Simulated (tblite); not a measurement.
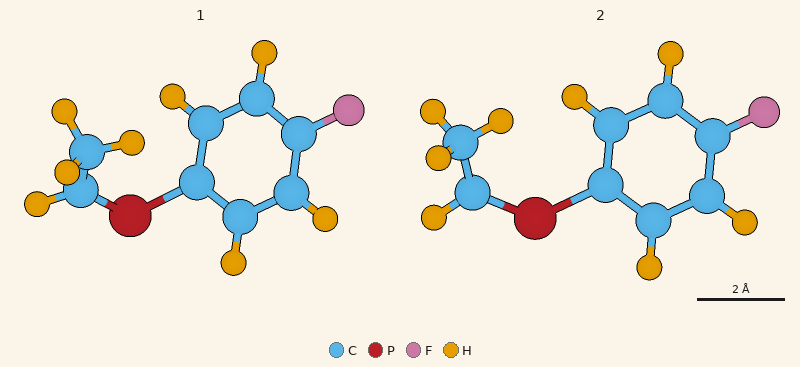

Two geometries of C$_{8}$H$_{8}$FP, drawn at one scale. One is the start of a relaxation, the other its converged end. The picture is a ball-and-stick view, seen face on.

These are results of tblite 0.8.0, GFN2-xTB geometry optimisation, gas phase, not measurements. 

Question: Which of the two is the end point?

Answer: Structure 1 is the relaxed one. The largest moves after the best rigid fit, 0.89 Å, are those of H atoms. Largest moves by element: H 0.89 Å, C 0.67 Å, P 0.57 Å, F 0.51 Å. Among the contacts that change: C–P 1.706 → 1.674 Å, C–H 1.115 → 1.084 Å, C–C 1.401 → 1.382 Å, C–F 1.335 → 1.350 Å. Among the angles between lasting bonds that change: C–P–C 122.9° → 102.3°, C–C–H 122.1° → 119.5°, H–C–H 109.7° → 107.2°. Groups turn about C–P by about 25°. The energy falls by 10.6 kcal/mol in 100 geometry steps.
